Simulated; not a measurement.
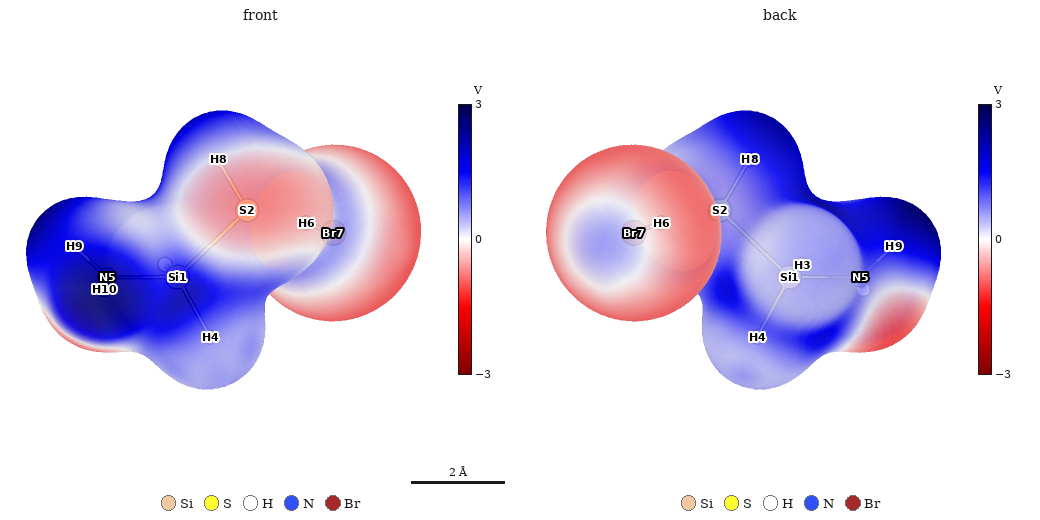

The picture shows: H$_{5}$NSSi···HBr. The molecular electrostatic potential painted on the density surface at 0.004 e/bohr³, seen from the front and from behind; the colour scale runs from red (negative) to blue (positive).

Computed with RKS PBE0/def2-SVP.

```xyz
10

Si   -0.0984   -0.6134   -0.2317
S     1.1620    0.8389    0.8074
H    -1.2314    0.1289   -0.8478
H     0.8588   -1.1764   -1.2209
N    -0.7720   -1.8839    0.7073
H     1.0078    2.3689   -0.9785
Br    0.7142    3.2162   -2.1126
H     0.1536    1.4317    1.4844
H    -1.6149   -1.7284    1.2491
H    -0.1798   -2.5823    1.1433
```

Question: Where is the surface potential most negative and most positive?

Answer: The most negative region (about −1.0 V) lies over N5, the most positive (about +2.6 V) over H9 and H10. Br7 shows a σ-hole: about +0.6 V at the tip opposite its bond, against about −0.9 V on its flanks. N5 is a likely acceptor of a hydrogen bond.

Cost: the PBE0/def2-SVP relaxation behind this (10 atoms in its input) took 45 s (wall time) on 2 threads of Arm Neoverse V2, with a peak memory of 0.27 GiB. The host was shared with other jobs. The program was a development build.
